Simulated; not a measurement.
Run report: Sr₃W, single-point calculation

The run: single-point calculation of Sr₃W (R-3c, 8 atoms in the cell). Method and program: DFT, PBE, plane waves, PAW, no spin polarisation.

The structure was made by swapping elements on the sites of another compound; it need not be a known phase. Some settings of this run were made unusual or wrong on purpose.

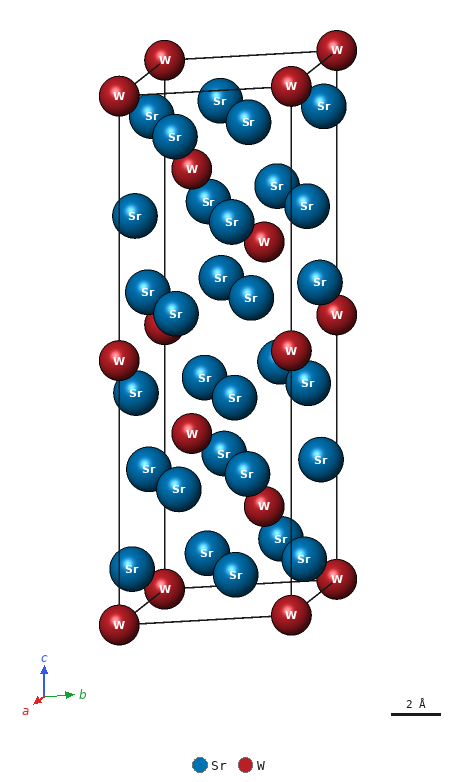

Figure 1. The input geometry (spheres-only view of the cell 3 times as large as that of the calculation, set on its symmetry axes, seen slightly off an axis).

Input file
```yaml
crystal:
  lattice:
    - [3.6535234635, 2.1093627552, 7.3809909863]
    - [-3.6535234635, 2.1093627552, 7.3809909863]
    - [0.0, -4.2187255103, 7.3809909863]
  atoms:
    - { symbol: Sr, position: [0.5964085543, 0.9035914457, 0.25] }
    - { symbol: Sr, position: [0.25, 0.5964085543, 0.9035914457] }
    - { symbol: Sr, position: [0.9035914457, 0.25, 0.5964085543] }
    - { symbol: Sr, position: [0.4035914457, 0.0964085543, 0.75] }
    - { symbol: Sr, position: [0.75, 0.4035914457, 0.0964085543] }
    - { symbol: Sr, position: [0.0964085543, 0.75, 0.4035914457] }
    - { symbol: W, position: [0.0, 0.0, 0.0] }
    - { symbol: W, position: [0.5, 0.5, 0.5] }
basis:
  ecutwfc: 420
kpoints:
  mp_grid: { grid: [6, 6, 6] }
hamiltonian:
  xc: pbe
scf:
  occupations: { method: gaussian, width: 0.01 }
  convergence: { dr2_threshold: 1.0e-20 }
  max_iter: 75
output:
  forces: true
  eigenvalues: true
  stress: true
```

Command:
```bash
dft run input.yaml --threads 1 --pin off --max-ram 2560MiB --backend cpu --events-out ev --progress --plain --runs-dir out
```

Log
```
Engine: dft, aarch64-unknown-linux-gnu
Pseudopotentials: kind: paw
Pseudopotential: Sr, paw, valence charge 10, recommended cutoff 420 eV (normal), Sr.paw
Pseudopotential: W, paw, valence charge 14, recommended cutoff 420 eV (normal), W.paw
Functional definition: PBE
  parameter kappa = 0.804
  parameter beta = 0.06672455060314922
  exchange = pbe_x(kappa = kappa, mu = beta*pi^2/3)
  correlation = pbe_c(beta = beta)
Crystal: 8 atoms, lattice volume = 341.294 Å³
Basis set: ecut = 420 eV, 6685 PW (Γ), exchange–correlation on 120×120×120 points (8 copies of the dense FFT grid, shifted against one another)
Bands: 53, of which v1, the nominal top of the filled ones, is band 44 counted from 1 (43 counted from 0)
Symmetry: 12 space group operations
Space group: R-3c (ITA 167), of the structure as read, at distance tolerance 7.0e-5 Å
k-points: 32 of 216
Non-local potential: Sr, projectors of the file, l = 0: 3, l = 1: 2, l = 2: 2
Non-local potential: W, projectors of the file, l = 0: 3, l = 1: 2, l = 2: 2, l = 3: 1
PAW form: soft (Blöchl's): semilocal exchange-correlation on the pseudo side does not see the compensation charge
PAW one-centre angular grid: Sr, 110 points (default); XC on 64 Gauss nodes
PAW one-centre angular grid: W, 590 points (default); XC on 64 Gauss nodes
Initial density: superposition of atomic densities (neutral atoms: chi_scale 0, normalization atom), corrected by the library's trained network
Initial wavefunctions: pseudopotential atomic-orbital guess
Functional: x = pbe(κ = 0.804, μ = 0.2195149727645171), c = pbe(β = 0.06672455060314922)
SCF iter   1: F=—  HF=-42025.367212 eV  |F-HF|=—  |Δ(HF+E_count)|=         —  Δρ=1.19e-2  dr2=7.29e-1  ethr=1.77e-3  ⟨swp⟩=10.3  Hψ=8837  notcnv=0
preconditioner: auto → Kerker (q_TF=auto, 2.177 Å⁻¹)  [metal: Δε(μ)=0.006 eV  Ē_g=1.891 eV  σ=0.010 eV  W_gap=0.31  n_scr=58 (ndim 8)  ℏωp=9.8 eV  f_vac=0.000  D(μ)=6.51/eV (n_scr^D=34)]
SCF iter   2: F=—  HF=-42025.318045 eV  |F-HF|=—  |Δ(HF+E_count)|=   4.92e-2  Δρ=5.93e-3  dr2=1.17e-1  ethr=8.28e-4  ⟨swp⟩=1.3  Hψ=1970  notcnv=0  defer=11
preconditioner: auto → Resta (q_TF=auto, 2.177 Å⁻¹)  ε∞=27.8  [insulator: Δε(μ)=0.021 eV  Ē_g=1.903 eV  σ=0.010 eV  W_gap=0.62  n_scr=58 (ndim 8)  ℏωp=9.8 eV  f_vac=0.000  D(μ)=6.40/eV (n_scr^D=34)  ε∞_Penn≈27.8]
SCF iter   3: F=—  HF=-42025.314744 eV  |F-HF|=—  |Δ(HF+E_count)|=   3.30e-3  Δρ=1.06e-3  dr2=2.48e-3  ethr=1.33e-4  ⟨swp⟩=2.2  Hψ=2089  notcnv=0  defer=89
SCF iter   4: F=—  HF=-42025.315247 eV  |F-HF|=—  |Δ(HF+E_count)|=   5.03e-4  Δρ=2.45e-4  dr2=5.18e-4  ethr=2.82e-6  ⟨swp⟩=2.2  Hψ=2259  notcnv=0  defer=57
automatic band count: iteration 4 solves 52 bands in place of 53: the levels show a gap, and the empty bands left out lie too high to hold charge; the band table lists the bands solved (type scf.n_extra_bands for more)
SCF iter   5: F=—  HF=-42025.315234 eV  |F-HF|=—  |Δ(HF+E_count)|=   1.31e-5  Δρ=6.52e-5  dr2=3.21e-5  ethr=5.89e-7  ⟨swp⟩=2.0  Hψ=1906  notcnv=0  defer=57
SCF iter   6: F=—  HF=-42025.315224 eV  |F-HF|=—  |Δ(HF+E_count)|=   9.84e-6  Δρ=1.67e-5  dr2=1.54e-6  ethr=3.65e-8  ⟨swp⟩=2.0  Hψ=1979  notcnv=0  defer=57
SCF iter   7: F=—  HF=-42025.314895 eV  |F-HF|=—  |Δ(HF+E_count)|=   3.29e-4  Δρ=6.14e-6  dr2=1.83e-7  ethr=1.76e-9  ⟨swp⟩=2.9  Hψ=3246  notcnv=0  defer=57
SCF iter   8: F=—  HF=-42025.314895 eV  |F-HF|=—  |Δ(HF+E_count)|=  7.57e-10  Δρ=1.80e-6  dr2=1.73e-8  ethr=2.08e-10  ⟨swp⟩=2.0  Hψ=2910  notcnv=0  defer=57
SCF iter   9: F=—  HF=-42025.314895 eV  |F-HF|=—  |Δ(HF+E_count)|=   1.99e-9  Δρ=8.94e-7  dr2=5.56e-9  ethr=1.96e-11  ⟨swp⟩=2.0  Hψ=2068  notcnv=0  defer=57
SCF iter  10: F=—  HF=-42025.314895 eV  |F-HF|=—  |Δ(HF+E_count)|=  2.91e-10  Δρ=2.08e-7  dr2=4.41e-10  ethr=6.32e-12  ⟨swp⟩=2.0  Hψ=1910  notcnv=0  defer=57
SCF iter  11: F=—  HF=-42025.314895 eV  |F-HF|=—  |Δ(HF+E_count)|=  3.64e-11  Δρ=5.44e-8  dr2=2.31e-11  ethr=5.01e-13 (applied; sched 1.00e-12)  ⟨swp⟩=2.0  Hψ=1915  notcnv=0  defer=57
SCF iter  12: F=—  HF=-42025.314895 eV  |F-HF|=—  |Δ(HF+E_count)|=  7.28e-12  Δρ=1.41e-8  dr2=8.98e-13  ethr=2.63e-14 (applied; sched 1.00e-12)  ⟨swp⟩=2.9  Hψ=2507  notcnv=0  defer=57
SCF iter  13: F=—  HF=-42025.314895 eV  |F-HF|=—  |Δ(HF+E_count)|=  1.46e-11  Δρ=4.11e-9  dr2=6.71e-14  ethr=1.02e-15 (applied; sched 1.00e-12)  ⟨swp⟩=2.1  Hψ=2913  notcnv=0  defer=57
SCF iter  14: F=—  HF=-42025.314895 eV  |F-HF|=—  |Δ(HF+E_count)|=  7.28e-12  Δρ=1.17e-9  dr2=5.10e-15  ethr=7.62e-17 (applied; sched 1.00e-12)  ⟨swp⟩=2.9  Hψ=2946  notcnv=0  defer=57
SCF iter  15: F=—  HF=-42025.314895 eV  |F-HF|=—  |Δ(HF+E_count)|=  2.18e-11  Δρ=2.27e-10  dr2=2.89e-16  ethr=5.79e-18 (applied; sched 1.00e-12)  ⟨swp⟩=2.9  Hψ=2969  notcnv=0  defer=57
SCF iter  16: F=—  HF=-42025.314895 eV  |F-HF|=—  |Δ(HF+E_count)|=  7.28e-12  Δρ=7.31e-11  dr2=3.51e-17  ethr=9.19e-19 (applied; sched 1.00e-12)  ⟨swp⟩=1.5  Hψ=1644  notcnv=0  defer=57
SCF iter  17: F=—  HF=-42025.314895 eV  |F-HF|=—  |Δ(HF+E_count)|=  1.46e-11  Δρ=2.71e-11  dr2=4.01e-18  ethr=9.19e-19 (applied; sched 1.00e-12)  ⟨swp⟩=1.0  Hψ=1607  notcnv=0  defer=57
SCF iter  18: F=—  HF=-42025.314895 eV  |F-HF|=—  |Δ(HF+E_count)|=    0.00e0  Δρ=1.22e-11  dr2=5.48e-19  ethr=9.19e-19 (applied; sched 1.00e-12)  ⟨swp⟩=1.0  Hψ=1607  notcnv=0  defer=57
SCF iter  19: F=—  HF=-42025.314895 eV  |F-HF|=—  |Δ(HF+E_count)|=  1.46e-11  Δρ=3.05e-12  dr2=5.75e-20  ethr=9.19e-19 (applied; sched 1.00e-12)  ⟨swp⟩=1.0  Hψ=1607  notcnv=0  defer=57
SCF iter  20: F=—  HF=-42025.314895 eV  |F-HF|=—  |Δ(HF+E_count)|=  2.18e-11  Δρ=1.52e-12  dr2=1.63e-20  ethr=1.00e-12  ⟨swp⟩=5.9  Hψ=2562  notcnv=0
SCF iter  21: F=-42025.314895 eV  HF=-42025.314895 eV  |F-HF|=0.00e0  |Δ(HF+E_count)|=  7.28e-12  Δρ=7.96e-13  dr2=3.55e-21  ethr=1.00e-12  ⟨swp⟩=1.0  Hψ=1792  notcnv=0
SCF 1 converged in 21 iterations: F = -42025.314895 eV  dr2 = 3.55e-21
  greatest PAW one-centre occupation: 1.000 electrons in one spin orbital (limit 2), on the W atom at site 7 (counted from 0), in its partial waves of l = 0
```

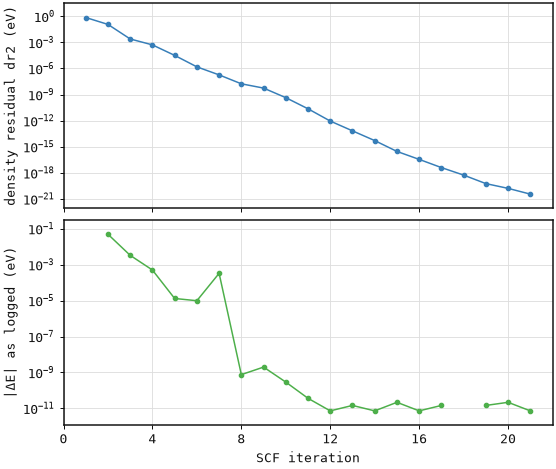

Figure 2. Convergence of the self-consistent field: density residual dr2 and size of the energy change against the SCF iteration. The residual falls at every step.

```
SCF converged after 21 iterations
Free energy (F): -42025.314895 eV
Harris-Foulkes:  -42025.314895 eV  (|F-HF|=0.00e0)
Internal energy: -42025.314578 eV  (E = F + TS)
E sigma→0 (E₀):  -42025.314737 eV
Entropy (-TS):   -0.000317 eV (-0.040 meV/atom)
Fermi energy:    6.266204 eV
--- Per-component energies (eV) ---
  E_band       = -1256.471767
  E_kinetic    = 2356.443140
  E_local      = -7886.734805  (includes V_loc(G=0)·N_el)
  E_nonlocal   = 1226.352012
  E_hartree    = 2486.855945
  E_xc         = -1559.639509
  E_vxc        = -1431.670143  (∫ρ·V_xc dr)
  E_paw        = -33294.796480  (= ΣΔE_a)
  E_vpaw       = -494.573729  (= ΣTr[D̂ρ^β])
  E_aug_tail   = -0.000132  (compensation charges beyond the density's cutoff)
  E_ewald      = -5353.794748
  E_smearing   = -0.000317  (= −TS)
  E_closure    = -0.000000  (closes the sum)
  Σ components = -42025.314895   (vs F -42025.314895, Δ=0.00e0)
--- Forces (eV/Å), atoms counted from 1 ---
  atom   1  Sr    -0.00884283     0.00000000     0.00000000
  atom   2  Sr     0.00442142    -0.00765812     0.00000000
  atom   3  Sr     0.00442142     0.00765812    -0.00000000
  atom   4  Sr     0.00884283    -0.00000000     0.00000000
  atom   5  Sr    -0.00442142     0.00765812    -0.00000000
  atom   6  Sr    -0.00442142    -0.00765812     0.00000000
  atom   7  W     -0.00000000     0.00000000    -0.00000000
  atom   8  W     -0.00000000    -0.00000000     0.00000000
  max |Σ_I F_I| component: 2.54e-17 eV/Å
--- Stress (GPa, compression-positive) ---
       -0.023867       0.000000       0.000000
        0.000000      -0.023867       0.000000
        0.000000       0.000000      -0.004314
  P = ⅓ Tr σ = -0.0173 GPa (-0.173 kbar)
--- Band table (eV; the first three rows and the last of 32) ---
  k-point 0: bands = ["-66.6936", "-66.6936", "-31.0230", "-31.0230", "-31.0153", "-31.0153", "-30.9582", "-30.9482", "-29.0141", "-28.9953", "-28.9953", "-28.9902", "-28.9841", "-28.9841", "-11.1834", "-11.1432", "-11.1322", "-11.1322", "-11.1112", "-11.1112", "-11.0994", "-11.0982", "-11.0901", "-11.0417", "-11.0417", "-11.0377", "-11.0377", "-10.9895", "-10.9895", "-10.9880", "-10.9546", "-10.9546", "2.4692", "4.8936", "5.4647", "5.4647", "5.5697", "5.6814", "5.7640", "5.7640", "5.7834", "6.1017", "6.1017", "6.1775", "6.7272", "6.7272", "6.7861", "6.7861", "7.0352", "7.4246", "7.5213", "7.5213"]
  k-point 1: bands = ["-66.6936", "-66.6936", "-31.0225", "-31.0225", "-31.0158", "-31.0158", "-30.9575", "-30.9489", "-29.0119", "-28.9950", "-28.9948", "-28.9904", "-28.9858", "-28.9852", "-11.1806", "-11.1516", "-11.1445", "-11.1420", "-11.1293", "-11.0868", "-11.0788", "-11.0783", "-11.0673", "-11.0495", "-11.0411", "-11.0356", "-11.0345", "-11.0015", "-10.9926", "-10.9919", "-10.9716", "-10.9596", "2.6100", "4.6953", "5.4103", "5.5139", "5.5607", "5.6846", "5.7578", "5.7766", "5.9132", "5.9588", "6.0318", "6.0551", "6.5652", "6.6124", "6.7535", "6.9092", "6.9376", "7.3321", "7.4557", "7.8335"]
  k-point 2: bands = ["-66.6936", "-66.6936", "-31.0211", "-31.0211", "-31.0172", "-31.0172", "-30.9557", "-30.9507", "-29.0061", "-28.9941", "-28.9934", "-28.9917", "-28.9897", "-28.9879", "-11.1802", "-11.1656", "-11.1436", "-11.1334", "-11.1283", "-11.0732", "-11.0645", "-11.0533", "-11.0490", "-11.0486", "-11.0384", "-11.0344", "-11.0258", "-11.0229", "-11.0083", "-10.9992", "-10.9963", "-10.9739", "3.0076", "4.2088", "5.3385", "5.5232", "5.5832", "5.6700", "5.6863", "5.7461", "5.7603", "5.8323", "5.8966", "6.1958", "6.5301", "6.5315", "6.6981", "6.7948", "6.8559", "7.3805", "7.5273", "8.2581"]
  k-point 31: bands = ["-66.6936", "-66.6936", "-31.0192", "-31.0192", "-31.0192", "-31.0192", "-30.9532", "-30.9532", "-29.0021", "-29.0021", "-28.9897", "-28.9897", "-28.9897", "-28.9897", "-11.1395", "-11.1395", "-11.1140", "-11.1140", "-11.1140", "-11.1140", "-11.0901", "-11.0901", "-11.0730", "-11.0730", "-11.0480", "-11.0480", "-11.0480", "-11.0480", "-10.9717", "-10.9717", "-10.9717", "-10.9717", "3.3337", "3.3337", "5.6332", "5.6332", "5.6856", "5.6856", "5.6856", "5.6856", "6.0988", "6.0988", "6.0988", "6.0988", "6.1658", "6.1658", "7.4061", "7.4061", "7.4061", "7.4061", "7.5070", "7.5070"]
```

What the run reported

- outcome: converged
- space group (tolerance 0.01 Å): R-3c (167)
- electrons treated: 88
- free energy: −42025.3149 eV
- Fermi energy: 6.266 eV
- gap on the k-point mesh: none (metallic)
- pressure: −0.02 GPa
- largest force (length of the vector): 0.009 eV/Å
- hardware: 1 thread of Arm Neoverse V2, 24 GiB of memory available, shared host
- wall time: 49 s
- peak memory: 0.76 GiB

This input holds a deliberate fault: an extremely tight threshold (`scf.convergence.dr2_threshold`). The threshold was met all the same, at the cost of more iterations.
